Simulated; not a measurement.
**KRuO2 (element-swapped structure): how the settings move a single-point run**

Question: which choices in the input matter for KRuO2 (element-swapped structure)?

Method: reference: DFT r2SCAN, plane waves, PAW, scalar-relativistic, no spin polarisation.

1 further run of the same task is left out (set aside as unsound or not needed).

## 1. The starting structure

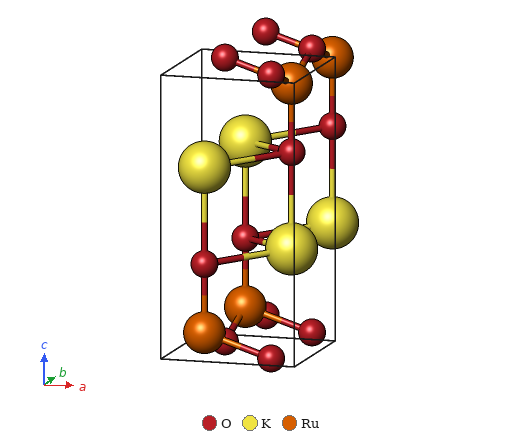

The starting structure, seen slightly off an axis (oxygen red, potassium yellow, ruthenium orange). 1×2×1 cells are drawn. Atoms on the faces are drawn again on the opposite ones.

Coordinates:

```xyz
8
Lattice="3.9157 0.0000 0.0000 0.0000 3.9157 0.0000 0.0000 0.0000 8.1252" Properties=species:S:1:pos:R:3 pbc="T T T"
O     2.9368    0.9789    0.0000
O     0.9789    2.9368    0.0000
K     0.9789    0.9789    5.3610
K     2.9368    2.9368    2.7642
Ru    0.9789    0.9789    0.6240
Ru    2.9368    2.9368    7.5012
O     0.9789    0.9789    2.5903
O     2.9368    2.9368    5.5349
```

## 2. Baseline

File input.yaml:

```yaml
crystal:
  lattice:
    - [3.915692, 0.0, 0.0]
    - [0.0, 3.915692, 0.0]
    - [0.0, 0.0, 8.12524]
  atoms:
    - { symbol: O, position: [0.75, 0.25, 0.0] }
    - { symbol: O, position: [0.25, 0.75, 0.0] }
    - { symbol: K, position: [0.25, 0.25, 0.6598] }
    - { symbol: K, position: [0.75, 0.75, 0.3402] }
    - { symbol: Ru, position: [0.25, 0.25, 0.0768] }
    - { symbol: Ru, position: [0.75, 0.75, 0.9232] }
    - { symbol: O, position: [0.25, 0.25, 0.3188] }
    - { symbol: O, position: [0.75, 0.75, 0.6812] }
  symmetry: { tolerance: 0.0003 }
kpoints:
  mp_grid: { grid: [5, 5, 3], shift: [0, 0, 0] }
magnetization:
  spin_polarized: false
scf:
  occupations: { method: cold, width: 0.1885 }
hamiltonian:
  pseudopotentials: { kind: paw }
  xc: r2scan
basis:
  ecutwfc: 500
output:
  forces: true
  stress: true
  eigenvalues: true
```

The run is started by

```
$ dft run input.yaml --threads 1 --pin off --max-ram 2560MiB --backend cpu --events-out ev --progress --plain --runs-dir out
```

Standard output:

```text
Warning: RAYON_NUM_THREADS=1 ignored (pool sized by the plan → 1); use --threads N
Engine: dft, aarch64-unknown-linux-gnu
Pseudopotentials: kind: paw
Pseudopotential: O, paw, valence charge 6, recommended cutoff 500 eV (meta_gga), O.paw
Pseudopotential: K, paw, valence charge 9, recommended cutoff 500 eV (meta_gga), K.paw
Pseudopotential: Ru, paw, valence charge 16, recommended cutoff 500 eV (meta_gga), Ru.paw
Functional definition: r2SCAN
  parameter k0 = 0.174
  parameter k1 = 0.065
  parameter a1 = 4.9479
  exchange = r2scan_x(k0 = k0, k1 = k1, a1 = a1)
  correlation = r2scan_c
Crystal: 8 atoms, lattice volume = 124.581 Å³
Basis set: ecut = 500 eV, 3165 PW (Γ), exchange–correlation on 120×120×240 points (64 copies of the dense FFT grid, shifted against one another)
Bands: 45, of which v1, the nominal top of the filled ones, is band 37 counted from 1 (36 counted from 0)
Symmetry: 16 space group operations
Space group: P4/nmm (ITA 129), of the structure as read, at distance tolerance 1.5e-3 Å
k-points: 12 of 75
Non-local potential: O, projectors of the file, l = 0: 2, l = 1: 2, l = 2: 1
Non-local potential: K, projectors of the file, l = 0: 3, l = 1: 2, l = 2: 2
Non-local potential: Ru, projectors of the file, l = 0: 3, l = 1: 2, l = 2: 2, l = 3: 1
PAW form: soft (Blöchl's): semilocal exchange-correlation on the pseudo side does not see the compensation charge
PAW frozen core: O, regenerated for the run's functional (the file was generated under x = pbe(κ = 0.804, μ = 0.2195149727645171), c = pbe(β = 0.06672455060314922))
PAW frozen core: K, regenerated for the run's functional (the file was generated under x = pbe(κ = 0.804, μ = 0.2195149727645171), c = pbe(β = 0.06672455060314922))
PAW frozen core: Ru, regenerated for the run's functional (the file was generated under x = pbe(κ = 0.804, μ = 0.2195149727645171), c = pbe(β = 0.06672455060314922))
PAW one-centre angular grid: O, 302 points (default); XC on 160 Gauss nodes
PAW one-centre angular grid: K, 302 points (default); XC on 160 Gauss nodes
PAW one-centre angular grid: Ru, 590 points (default); XC on 160 Gauss nodes
Initial density: superposition of atomic densities (neutral atoms: chi_scale 0, normalization atom), corrected by the library's trained network
Initial wavefunctions: pseudopotential atomic-orbital guess
Functional: x = r2scan, c = r2scan; τ floored in thin density (d = 2e-4 eV/Å³)
SCF iter   1: F=—  HF=-17136.931479 eV  |F-HF|=—  |Δ(HF+E_count)|=         —  Δρ=2.29e-2  dr2=2.97e-1  dr2_τ=3.55e-1  ethr=1.77e-3  ⟨swp⟩=5.7  Hψ=1961  notcnv=0
preconditioner: auto → LDOS  [metal: Δε(μ)=0.028 eV  Ē_g=11.431 eV  σ=0.189 eV  W_gap=0.10  n_scr=38 (ndim 8)  ℏωp=24.4 eV  f_vac=0.089  D(μ)=3.21/eV (n_scr^D=16)  β→1.0]
SCF iter   2: F=—  HF=-17137.077511 eV  |F-HF|=—  |Δ(HF+E_count)|=   1.46e-1  S|Δr|=    0.00e0  Δρ=6.60e-3  dr2=4.25e-2  dr2_τ=7.39e-3  ethr=4.01e-4  ⟨swp⟩=2.1  Hψ=1038  notcnv=0  defer=19
SCF iter   3: F=—  HF=-17137.069191 eV  |F-HF|=—  |Δ(HF+E_count)|=   8.32e-3  S|Δr|=    0.00e0  Δρ=2.34e-3  dr2=4.68e-3  dr2_τ=8.23e-4  ethr=5.74e-5  ⟨swp⟩=2.0  Hψ=839  notcnv=0  defer=19
SCF iter   4: F=—  HF=-17137.068034 eV  |F-HF|=—  |Δ(HF+E_count)|=   1.16e-3  S|Δr|=    0.00e0  Δρ=4.74e-4  dr2=1.62e-4  dr2_τ=2.36e-5  ethr=6.32e-6  ⟨swp⟩=2.0  Hψ=797  notcnv=0  defer=19
SCF iter   5: F=—  HF=-17137.068012 eV  |F-HF|=—  |Δ(HF+E_count)|=   2.26e-5  S|Δr|=    0.00e0  Δρ=7.51e-5  dr2=5.13e-6  dr2_τ=8.90e-7  ethr=2.19e-7  ⟨swp⟩=2.0  Hψ=773  notcnv=0  defer=19
SCF iter   6: F=—  HF=-17137.068016 eV  |F-HF|=—  |Δ(HF+E_count)|=   3.88e-6  S|Δr|=    0.00e0  Δρ=2.01e-5  dr2=4.11e-7  dr2_τ=4.83e-8  ethr=6.93e-9  ⟨swp⟩=2.0  Hψ=898  notcnv=0  defer=19
SCF iter   7: F=-17137.068016 eV  HF=-17137.068016 eV  |F-HF|=1.89e-8  |Δ(HF+E_count)|=   3.50e-8  S|Δr|=    0.00e0  Δρ=5.42e-6  dr2=3.00e-8  dr2_τ=2.10e-9  ethr=1.35e-10  ⟨swp⟩=10.0  Hψ=2323  notcnv=0
SCF 1 converged in 7 iterations: F = -17137.068016 eV  dr2 = 3.00e-8
SCF converged after 7 iterations
Stability not checked: this state was not tested for a lower state beside it, because cold or Methfessel-Paxton smearing, or corrected tetrahedra, fill the levels in a way that the test cannot read (fill_not_monotonic; see scf.lower_state_search)
Free energy (F): -17137.068016 eV
Harris-Foulkes:  -17137.068016 eV  (|F-HF|=1.89e-8)
Internal energy: -17137.089278 eV  (E = F + TS)
E sigma→0 (E₀):  -17137.075103 eV
Entropy (-TS):   0.021262 eV (2.658 meV/atom)
Fermi energy:    9.314600 eV
--- Per-component energies (eV) ---
  E_band       = -740.438148
  E_kinetic    = 2237.742578
  E_local      = -8736.419933  (includes V_loc(G=0)·N_el)
  E_nonlocal   = 912.111898
  E_hartree    = 3368.962842
  E_xc         = -925.324912
  E_vxc        = -1320.841728  (∫ρ·V_xc dr)
  E_paw        = -9175.024254  (= ΣΔE_a)
  E_vpaw       = -656.793790  (= ΣTr[D̂ρ^β])
  E_aug_tail   = 0.004004  (compensation charges beyond the density's cutoff)
  E_vtau       = 85.821455  (kinetic-family band-sum trace: ∫τ·v_τ [+ j·A + Jᵃ·Aᵃ] dr)
  E_ewald      = -4817.999456
  E_core_change = -1.142045  (= ΣΔE_core)
  E_smearing   = 0.021262  (= −TS)
  E_closure    = -0.000000  (closes the sum)
  Σ components = -17137.068016   (vs F -17137.068016, Δ=0.00e0)
--- Forces (eV/Å), atoms counted from 1 ---
  atom   1  O      0.00000000     0.00000000     0.00000000
  atom   2  O      0.00000000     0.00000000    -0.00000000
  atom   3  K      0.00000000     0.00000000    -0.42314247
  atom   4  K      0.00000000     0.00000000     0.42314247
  atom   5  Ru     0.00000000     0.00000000     1.47041235
  atom   6  Ru     0.00000000     0.00000000    -1.47041235
  atom   7  O      0.00000000     0.00000000    -1.50957581
  atom   8  O      0.00000000     0.00000000     1.50957581
  max |Σ_I F_I| component: 4.44e-16 eV/Å
--- Stress (GPa, compression-positive) ---
        3.067566       0.000000       0.000000
        0.000000       3.067566       0.000000
        0.000000       0.000000      -7.669378
  P = ⅓ Tr σ = -0.5114 GPa (-5.114 kbar)
--- Band table (eV; the first three rows and the last of 12) ---
  k-point 0: bands = ["-66.0762", "-66.0471", "-35.4653", "-35.4185", "-35.3696", "-35.3696", "-35.2314", "-35.2314", "-21.8527", "-21.8077", "-12.9841", "-12.4370", "-9.1405", "-9.1263", "-4.8592", "-4.6241", "-4.5098", "-4.5098", "-4.4085", "-4.4085", "1.3676", "1.3676", "1.7759", "2.7157", "3.3634", "3.3634", "4.7970", "5.0738", "5.8566", "6.3800", "6.3800", "6.3862", "6.3862", "8.4865", "9.5393", "9.5393", "9.9626", "9.9626", "10.1737", "10.3037", "10.6562", "11.0488", "11.2500", "14.3544", "14.5831"]
  k-point 1: bands = ["-66.0762", "-66.0471", "-35.4653", "-35.4184", "-35.3696", "-35.3696", "-35.2314", "-35.2314", "-21.8521", "-21.8082", "-12.9844", "-12.4370", "-9.1396", "-9.1301", "-4.8723", "-4.5935", "-4.5108", "-4.5108", "-4.4075", "-4.4075", "1.3679", "1.3679", "1.7452", "2.7155", "3.3649", "3.3649", "4.7873", "5.0162", "5.8567", "6.3788", "6.3788", "6.3846", "6.3846", "8.4864", "9.4961", "9.4961", "10.0054", "10.0054", "10.1769", "10.4926", "10.6561", "11.0480", "11.6615", "13.4117", "14.4059"]
  k-point 2: bands = ["-66.0733", "-66.0497", "-35.4672", "-35.4389", "-35.3561", "-35.3485", "-35.2464", "-35.2444", "-21.8421", "-21.8056", "-12.8365", "-12.3831", "-9.1717", "-9.1596", "-4.8337", "-4.6391", "-4.4909", "-4.4842", "-4.4047", "-4.4019", "1.1206", "1.3909", "2.1425", "2.1591", "2.7925", "3.7546", "4.8011", "5.0418", "5.8543", "6.0755", "6.1319", "6.2846", "6.7713", "8.5067", "8.6940", "9.2992", "9.5725", "9.9484", "10.2025", "10.4757", "10.8672", "11.0713", "12.1334", "14.8266", "14.9660"]
  k-point 11: bands = ["-66.0623", "-66.0595", "-35.4587", "-35.4398", "-35.4287", "-35.3984", "-35.2252", "-35.2148", "-21.8018", "-21.7976", "-12.1838", "-12.1238", "-9.1356", "-9.1349", "-4.7306", "-4.7106", "-4.6843", "-4.6692", "-4.5672", "-4.5273", "0.4222", "0.5923", "1.8185", "1.8331", "3.0206", "3.4073", "4.7418", "4.7966", "5.6859", "5.7848", "6.1213", "6.1918", "7.9993", "8.2447", "8.7134", "8.7504", "8.8032", "8.8893", "10.1472", "10.2899", "12.0575", "12.2934", "14.6427", "14.8709", "15.2406"]
```

Run time: 18 s. Hardware: 1 thread of Arm Neoverse N1, shared host; peak memory 0.62 GiB.

## 3. A run with other settings

input.yaml, as its differences from that of step 2:

```diff
@@ -20,3 +20,4 @@
 scf:
-  occupations: { method: cold, width: 0.1885 }
+  occupations: { method: methfessel_paxton, width: 0.05 }
+  convergence: { dr2_threshold: 0.0001 }
 hamiltonian:
@@ -30 +31,5 @@
   eigenvalues: true
+  write_density: true
+  write_potential: true
+  elf: true
+  volumetric_format: npy
```

The run is started by

```
$ dft run input.yaml --threads 1 --pin off --max-ram 2560MiB --backend cpu --events-out ev --progress --plain --runs-dir out
```

Standard output:

```text
Warning: scf.convergence.dr2_threshold = 1e-4 eV is looser than this run's default, which is 1e-7 eV or tighter. The error in the forces grows as the threshold's square root, so leave the key out unless less accurate forces are enough
Warning: output.stress: scf.convergence.dr2_threshold = 1e-4 eV is looser than the 8e-10 eV advised for a printed stress (1e-10 eV for each atom of the cell: 8). What an SCF threshold leaves in a stress goes as its square root, and in the free energy as the threshold itself, and one threshold admits the most on a small cell: of the crystals measured, under no hybrid functional and no lock of the moments, on runs that ended without the residual-converged pass, on stresses that held no estimate of that error, the worst erred by over 100 MPa in a component at 1e-7 eV an atom and by under 5 at 1e-10. Set scf.convergence.dr2_threshold to 8e-10 eV or tighter. The threshold is an SCF's pass mark: one that does not reach it within its budget of iterations ends unconverged, or closes short of it on a stop that the run arms, and scf.convergence.dr2_threshold's page says what that costs each kind of run
Warning: RAYON_NUM_THREADS=1 ignored (pool sized by the plan → 1); use --threads N
[... 11 set-up lines as earlier in the session ...]
Crystal: 8 atoms, lattice volume = 124.581 Å³
Basis set: ecut = 500 eV, 3165 PW (Γ), exchange–correlation on 120×120×240 points (64 copies of the dense FFT grid, shifted against one another)
Bands: 45, of which v1, the nominal top of the filled ones, is band 37 counted from 1 (36 counted from 0)
[... 2 set-up lines as earlier in the session ...]
k-points: 12 of 75
[... 13 set-up lines as earlier in the session ...]
SCF iter   1: F=—  HF=-17136.937597 eV  |F-HF|=—  |Δ(HF+E_count)|=         —  Δρ=2.26e-2  dr2=3.04e-1  dr2_τ=3.50e-1  ethr=1.77e-3  ⟨swp⟩=6.2  Hψ=2041  notcnv=0  defer=1
preconditioner: auto → LDOS  [insulator: Δε(μ)=0.049 eV  Ē_g=11.434 eV  σ=0.050 eV  W_gap=0.63  n_scr=38 (ndim 8)  ℏωp=24.4 eV  f_vac=0.089  D(μ)=5.36/eV (n_scr^D=46)  ε∞_Penn≈5.6  β→1.0]
SCF iter   2: F=—  HF=-17137.071079 eV  |F-HF|=—  |Δ(HF+E_count)|=   1.33e-1  S|Δr|=    0.00e0  Δρ=4.97e-3  dr2=1.41e-2  dr2_τ=4.96e-3  ethr=4.11e-4  ⟨swp⟩=2.5  Hψ=1033  notcnv=0  defer=30
SCF iter   3: F=—  HF=-17137.070488 eV  |F-HF|=—  |Δ(HF+E_count)|=   5.92e-4  S|Δr|=    0.00e0  Δρ=1.69e-3  dr2=2.79e-3  dr2_τ=3.85e-4  ethr=1.90e-5  ⟨swp⟩=2.0  Hψ=996  notcnv=0  defer=30
SCF iter   4: F=—  HF=-17137.069840 eV  |F-HF|=—  |Δ(HF+E_count)|=   6.47e-4  S|Δr|=    0.00e0  Δρ=5.29e-4  dr2=4.37e-4  dr2_τ=2.31e-5  ethr=3.77e-6  ⟨swp⟩=2.0  Hψ=780  notcnv=0  defer=30
SCF iter   5: F=—  HF=-17137.069803 eV  |F-HF|=—  |Δ(HF+E_count)|=   3.78e-5  S|Δr|=    0.00e0  Δρ=2.31e-4  dr2=1.28e-4  dr2_τ=1.61e-6  ethr=5.90e-7  ⟨swp⟩=1.0  Hψ=510  notcnv=0  defer=30
SCF iter   6: F=-17137.069763 eV  HF=-17137.069791 eV  |F-HF|=2.84e-5  |Δ(HF+E_count)|=   1.17e-5  S|Δr|=    0.00e0  Δρ=1.23e-4  dr2=3.18e-5  dr2_τ=1.30e-6  ethr=1.35e-7  ⟨swp⟩=13.7  Hψ=4521  notcnv=0
SCF 1 converged in 6 iterations: F = -17137.069763 eV  dr2 = 3.18e-5
SCF converged after 6 iterations
Stability not checked: this state was not tested for a lower state beside it, because cold or Methfessel-Paxton smearing, or corrected tetrahedra, fill the levels in a way that the test cannot read (fill_not_monotonic; see scf.lower_state_search)
Free energy (F): -17137.069763 eV
Harris-Foulkes:  -17137.069791 eV  (|F-HF|=2.84e-5)
Internal energy: -17137.067784 eV  (E = F + TS)
E sigma→0 (E₀):  -17137.069268 eV
Entropy (-TS):   -0.001978 eV (-0.247 meV/atom)
Fermi energy:    9.335464 eV
--- Per-component energies (eV) ---
  E_band       = -740.178698
  E_kinetic    = 2237.869904
  E_local      = -8737.156351  (includes V_loc(G=0)·N_el)
  E_nonlocal   = 912.204178
  E_hartree    = 3369.538163
  E_xc         = -925.343740
  E_vxc        = -1320.891335  (∫ρ·V_xc dr)
  E_paw        = -9175.042439  (= ΣΔE_a)
  E_vpaw       = -656.821092  (= ΣTr[D̂ρ^β])
  E_aug_tail   = 0.004002  (compensation charges beyond the density's cutoff)
  E_vtau       = 85.835060  (kinetic-family band-sum trace: ∫τ·v_τ [+ j·A + Jᵃ·Aᵃ] dr)
  E_ewald      = -4817.999456
  E_core_change = -1.142045  (= ΣΔE_core)
  E_smearing   = -0.001978  (= −TS)
  E_closure    = -0.000000  (closes the sum)
  Σ components = -17137.069763   (vs F -17137.069763, Δ=0.00e0)
--- Forces (eV/Å), atoms counted from 1 ---
  atom   1  O      0.00000000     0.00000000     0.00000000
  atom   2  O      0.00000000     0.00000000    -0.00000000
  atom   3  K      0.00000000     0.00000000    -0.41505130
  atom   4  K      0.00000000     0.00000000     0.41505130
  atom   5  Ru     0.00000000     0.00000000     1.53881775
  atom   6  Ru     0.00000000     0.00000000    -1.53881775
  atom   7  O      0.00000000     0.00000000    -1.51800849
  atom   8  O      0.00000000     0.00000000     1.51800849
  max |Σ_I F_I| component: 6.66e-16 eV/Å
--- Stress (GPa, compression-positive) ---
        3.232047       0.000000       0.000000
        0.000000       3.232047       0.000000
        0.000000       0.000000      -7.655899
  P = ⅓ Tr σ = -0.3973 GPa (-3.973 kbar)
--- Band table (eV; the first three rows and the last of 12) ---
  k-point 0: bands = ["-66.0671", "-66.0380", "-35.4627", "-35.4158", "-35.3584", "-35.3584", "-35.2202", "-35.2202", "-21.8528", "-21.8078", "-12.9812", "-12.4340", "-9.1424", "-9.1282", "-4.8595", "-4.6244", "-4.5101", "-4.5101", "-4.4088", "-4.4088", "1.3710", "1.3710", "1.7791", "2.7200", "3.3667", "3.3667", "4.7961", "5.0730", "5.8671", "6.3798", "6.3798", "6.3856", "6.3856", "8.4991", "9.5424", "9.5424", "9.9663", "9.9663", "10.1811", "10.3043", "10.6628", "11.0502", "11.2513", "14.3532", "14.5817"]
  k-point 1: bands = ["-66.0671", "-66.0380", "-35.4627", "-35.4158", "-35.3584", "-35.3584", "-35.2202", "-35.2202", "-21.8522", "-21.8084", "-12.9815", "-12.4340", "-9.1415", "-9.1320", "-4.8727", "-4.5939", "-4.5111", "-4.5111", "-4.4078", "-4.4078", "1.3713", "1.3713", "1.7483", "2.7198", "3.3682", "3.3682", "4.7865", "5.0154", "5.8671", "6.3784", "6.3784", "6.3842", "6.3842", "8.4990", "9.4992", "9.4992", "10.0090", "10.0090", "10.1843", "10.4941", "10.6627", "11.0494", "11.6621", "13.4107", "14.4046"]
  k-point 2: bands = ["-66.0642", "-66.0406", "-35.4643", "-35.4348", "-35.3449", "-35.3387", "-35.2354", "-35.2331", "-21.8422", "-21.8058", "-12.8335", "-12.3801", "-9.1736", "-9.1615", "-4.8340", "-4.6394", "-4.4912", "-4.4845", "-4.4050", "-4.4022", "1.1240", "1.3945", "2.1464", "2.1622", "2.7965", "3.7580", "4.8003", "5.0411", "5.8548", "6.0752", "6.1341", "6.2842", "6.7787", "8.5187", "8.6969", "9.3032", "9.5757", "9.9522", "10.2033", "10.4814", "10.8693", "11.0770", "12.1352", "14.8253", "14.9644"]
  k-point 11: bands = ["-66.0532", "-66.0504", "-35.4538", "-35.4370", "-35.4176", "-35.3894", "-35.2140", "-35.2035", "-21.8020", "-21.7977", "-12.1807", "-12.1207", "-9.1375", "-9.1368", "-4.7310", "-4.7110", "-4.6846", "-4.6696", "-4.5676", "-4.5276", "0.4257", "0.5959", "1.8224", "1.8370", "3.0238", "3.4105", "4.7412", "4.7961", "5.6865", "5.7854", "6.1215", "6.1923", "8.0072", "8.2530", "8.7164", "8.7537", "8.8061", "8.8929", "10.1505", "10.2937", "12.0638", "12.2998", "14.6428", "14.8700", "15.2399"]
```

Wall time 26 s (1 thread of Arm Neoverse N1, shared host); peak memory 0.61 GiB.

## 4. Checking the result

The program finished normally, with warnings (force scf threshold loose, published levels not confirmed, stress scf threshold loose). Its log warns: «scf.convergence.dr2_threshold = 1e-4 eV is looser than this run's default, which is 1e-7 eV or tighter. The error in the forces grows as the threshold's square root ...»

In the input, scf.convergence.dr2_threshold is 0.0001. With so loose a criterion, "converged" says little: forces and stress carry the leftover error to first order.

To undo it: delete scf.convergence.dr2_threshold (the default then holds).

Changing the smearing and convergence setting moves the energy by +0.7 meV/atom (σ→0 values), and the largest force goes from 1.51 to 1.54 eV/Å.

[end of part 1 of 2]
